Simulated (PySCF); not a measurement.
# Geometry relaxation, with input and output: C$_{3}$H$_{4}$F$_{2}$Si

System: C$_{3}$H$_{4}$F$_{2}$Si.
Method: PBE0-D3(BJ)/def2-SVP geometry optimisation, gas phase (PySCF 2.14.0).

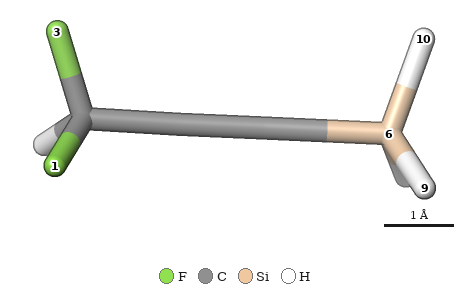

The structure as given in the input (stick view, seen at a tilt; atoms are numbered from 1 in the order of the input).

## Input file
```
{"job": {"xc": "PBE0", "basis": "def2-SVP", "d3": "d3bj", "grid": 1, "shake": 0.01, "kind": "geom"}, "charge": 0, "multiplicity": 1}
F      2.845340     0.787710    -0.144560
C      2.145290    -0.368740    -0.071080
F      2.662980    -1.039160     0.976850
C      0.756300    -0.144110     0.105480
C     -0.453210     0.044480     0.278840
Si    -2.265480     0.360350     0.558010
H      2.384840    -0.943880    -0.983210
H     -2.952080    -0.230160    -0.581720
H     -2.447640     1.809940     0.640190
H     -2.625900    -0.297370     1.828900
```

The first line tells a small driver script what to run in PySCF; the rest is the geometry in Å.

Hardware: 1 CPU thread, shared host.

Run as:
```bash
OMP_NUM_THREADS=1 python <driver script> task.json out
```

## Output
```
step   0  E = -605.04297785  max force = 0.070129
step   1  E = -605.04409750  max force = 0.013898
step   2  E = -605.04523142  max force = 0.010970
step   3  E = -605.04689195  max force = 0.007213
step   4  E = -605.04717030  max force = 0.004189
step   5  E = -605.04721571  max force = 0.000703
step   6  E = -605.04722538  max force = 0.000401
optimisation converged
```

## Trajectory as extended XYZ (Å, eV, eV/Å), 7 frames, from step=0 to step=6
```
10
Properties=species:S:1:pos:R:3:forces:R:3 step=0 energy=-16464.05803
F     2.8453    0.7877   -0.1446   -0.2072   0.2951  -0.1745
C     2.1453   -0.3687   -0.0711    2.1299  -0.2028  -0.2371
F     2.6630   -1.0392    0.9768   -0.0595  -0.3860   0.2945
C     0.7563   -0.1441    0.1055   -3.6062   0.6766   0.5391
C    -0.4532    0.0445    0.2788    1.6562  -0.2170  -0.2487
Si   -2.2655    0.3604    0.5580    1.1446  -0.2829   0.1549
H     2.3848   -0.9439   -0.9832   -0.1929  -0.0604  -0.0816
H    -2.9521   -0.2302   -0.5817   -0.4928  -0.2040  -0.4544
H    -2.4476    1.8099    0.6402   -0.1832   0.4824   0.0064
H    -2.6259   -0.2974    1.8289   -0.1889  -0.1009   0.2014
10
Properties=species:S:1:pos:R:3:forces:R:3 step=1 energy=-16464.08850
F     2.8459    0.7479    0.0420    0.1364  -0.0921   0.0685
C     2.1896   -0.4252    0.1390   -0.4520   0.0763   0.1993
F     2.6727   -1.1127    1.1916    0.1034   0.0663  -0.0306
C     0.7447   -0.1695    0.2952    0.3436   0.1067  -0.7147
C    -0.4283    0.1067    0.1117   -0.2433  -0.1821   0.6639
Si   -2.2329    0.4016    0.3512    0.0990   0.0478  -0.1421
H     2.3725   -1.0065   -0.7812    0.0612  -0.0325  -0.0029
H    -2.9889   -0.1759   -0.7932   -0.0306  -0.0155  -0.0279
H    -2.4747    1.8685    0.4281   -0.0252   0.0265  -0.0006
H    -2.6491   -0.2552    1.6231    0.0074  -0.0014  -0.0129
10
Properties=species:S:1:pos:R:3:forces:R:3 step=2 energy=-16464.11935
F     2.8762    0.7352    0.0478   -0.0286   0.0495  -0.0193
C     2.1888   -0.4204    0.1334   -0.0530  -0.0323   0.1153
F     2.6656   -1.1055    1.1899   -0.0230  -0.0572   0.0803
C     0.7475   -0.1586    0.2725    0.0673   0.1936  -0.5641
C    -0.4354    0.1046    0.1320    0.0539  -0.1901   0.5430
Si   -2.2387    0.4014    0.3542    0.0105   0.0434  -0.1281
H     2.3879   -1.0096   -0.7794   -0.0239  -0.0015  -0.0199
H    -2.9893   -0.1809   -0.7944    0.0021   0.0005  -0.0027
H    -2.4890    1.8687    0.4284   -0.0008  -0.0030  -0.0057
H    -2.6620   -0.2552    1.6230   -0.0046  -0.0029   0.0011
10
Properties=species:S:1:pos:R:3:forces:R:3 step=3 energy=-16464.16454
F     2.9091    0.7272    0.0494   -0.0856   0.0791  -0.0513
C     2.1892   -0.4105    0.1189    0.3709  -0.1600  -0.0193
F     2.6215   -1.0968    1.1977   -0.0802  -0.0510   0.0169
C     0.7604   -0.1301    0.2155   -0.2733   0.1659  -0.0914
C    -0.4364    0.0919    0.2018    0.1365  -0.0528   0.1323
Si   -2.2394    0.3964    0.3639   -0.1131   0.0045  -0.0405
H     2.4066   -1.0125   -0.7839   -0.0024   0.0212   0.0341
H    -2.9592   -0.1961   -0.8024    0.0422   0.0200   0.0219
H    -2.4987    1.8643    0.4246    0.0306  -0.0290  -0.0130
H    -2.7014   -0.2542    1.6219   -0.0256   0.0022   0.0101
10
Properties=species:S:1:pos:R:3:forces:R:3 step=4 energy=-16464.17211
F     2.9112    0.7315    0.0464   -0.0428   0.0221  -0.0151
C     2.1935   -0.4084    0.1132    0.2154  -0.0828  -0.0086
F     2.6074   -1.0953    1.1994   -0.0440   0.0078  -0.0142
C     0.7623   -0.1205    0.2008   -0.1115   0.0415   0.0136
C    -0.4360    0.0847    0.2354    0.0228   0.0024   0.0158
Si   -2.2425    0.3921    0.3689   -0.0495  -0.0128   0.0077
H     2.4222   -1.0132   -0.7839   -0.0150   0.0144   0.0134
H    -2.9368   -0.2016   -0.8099    0.0203   0.0061   0.0003
H    -2.4928    1.8606    0.4177    0.0153  -0.0045  -0.0089
H    -2.7370   -0.2501    1.6198   -0.0111   0.0059  -0.0040
10
Properties=species:S:1:pos:R:3:forces:R:3 step=5 energy=-16464.17335
F     2.9070    0.7360    0.0453   -0.0038  -0.0040  -0.0068
C     2.1970   -0.4085    0.1134    0.0351  -0.0029   0.0184
F     2.6094   -1.0933    1.2005   -0.0062   0.0101  -0.0153
C     0.7623   -0.1210    0.2046   -0.0361  -0.0085   0.0147
C    -0.4365    0.0800    0.2508    0.0151   0.0033  -0.0007
Si   -2.2448    0.3897    0.3692   -0.0020  -0.0049   0.0047
H     2.4257   -1.0124   -0.7833   -0.0037   0.0022  -0.0003
H    -2.9226   -0.2038   -0.8183    0.0033   0.0007  -0.0055
H    -2.4863    1.8595    0.4103    0.0015   0.0017  -0.0055
H    -2.7596   -0.2465    1.6149   -0.0032   0.0024  -0.0036
10
Properties=species:S:1:pos:R:3:forces:R:3 step=6 energy=-16464.17361
F     2.9042    0.7382    0.0453    0.0036  -0.0055   0.0014
C     2.1981   -0.4083    0.1168   -0.0206   0.0113   0.0052
F     2.6153   -1.0922    1.2020    0.0035   0.0087  -0.0037
C     0.7618   -0.1237    0.2123    0.0185  -0.0166   0.0095
C    -0.4369    0.0770    0.2582   -0.0075   0.0036   0.0022
Si   -2.2456    0.3889    0.3667    0.0076  -0.0002  -0.0021
H     2.4244   -1.0112   -0.7810   -0.0007  -0.0032  -0.0024
H    -2.9149   -0.2044   -0.8256   -0.0014   0.0000  -0.0041
H    -2.4833    1.8595    0.4036   -0.0022   0.0014  -0.0038
H    -2.7715   -0.2440    1.6092   -0.0007   0.0005  -0.0021
```

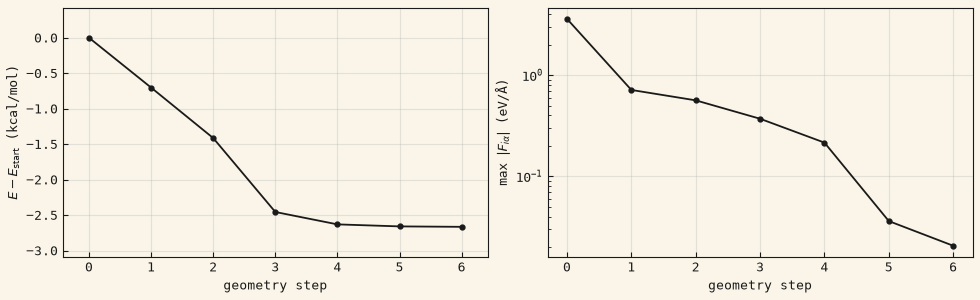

Progress of the relaxation, step by step (steps are counted from 0).

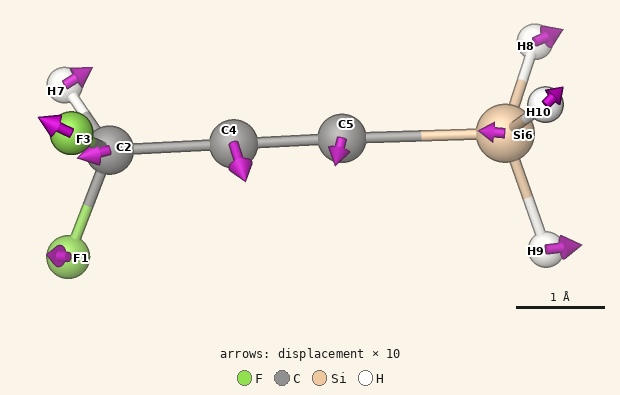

The starting structure with the displacements as pink arrows, magnified 10 times (ball-and-stick view, seen at a tilt). The two geometries are laid on each other by the best rigid fit. The atom that moves furthest after the best rigid fit is C4 (0.056 Å). By element the largest moves are C 0.056 Å, F 0.044 Å, H 0.044 Å, Si 0.032 Å. Distances before and after: C2–C4 1.418 → 1.467 Å, Si6–H8 1.456 → 1.491 Å, C5–Si6 1.861 → 1.839 Å, C4–C5 1.236 → 1.216 Å. Among the angles that change: C5–Si6–H8 105.8° → 109.1°, H8–Si6–H9 112.8° → 109.9°, F1–C2–F3 105.6° → 108.2°. Over 6 geometry steps the energy falls by 2.67 kcal/mol. Largest force component: 3.6 eV/Å at the start, 0.021 eV/Å at the end. (Atoms are counted from 1 in the order of the input.)

## Summary

| quantity | value |
| --- | --- |
| outcome | converged |
| total energy | −605.047225 hartree |
| dipole moment | 1.93 D |
| point group | C1 |
| wall time | 29 s |
| peak memory | 0.43 GiB |

Hardware used: one thread of Arm Neoverse V1. The machine was shared with other jobs.
